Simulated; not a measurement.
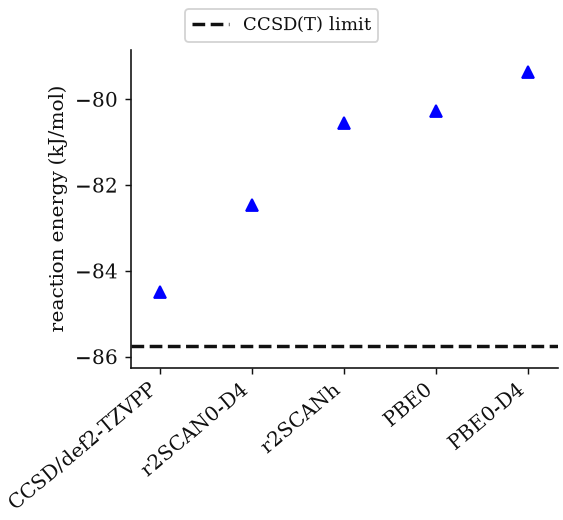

Electronic reaction energy of C₂H₅BClF (BC(C)(F)Cl) + AlHSF₂ ([F][Al]([F])[SH]) → AlBH₂SF₂ (B[S][Al]([F])[F]) + C₂H₄ClF (CC(F)Cl) (SMILES in brackets) at several levels (functionals in def2-TZVPP unless a basis is named), isolated molecules at PBE0-D4 triple-zeta geometries, minima by their frequencies, no zero-point or thermal terms. The line is frozen-core CCSD(T) at the basis limit (MP2 extrapolated from triple and quadruple zeta, plus CCSD(T) less MP2 in a smaller set). No dispersion term is added to r2SCANh and PBE0. The distance of CCSD/def2-TZVPP to the limit includes basis error.

Which level comes closest to the line (CCSD(T) limit), and which misses most?

Answer. Closest CCSD/def2-TZVPP (−84.5 kJ/mol), against −85.7 kJ/mol; farthest PBE0-D4 (−79.4 kJ/mol).

What range do the values span, the line included?

Answer. From −85.7 kJ/mol (CCSD(T) limit) to −79.4 kJ/mol (PBE0-D4).

Caveats: one conformer of each flexible molecule.
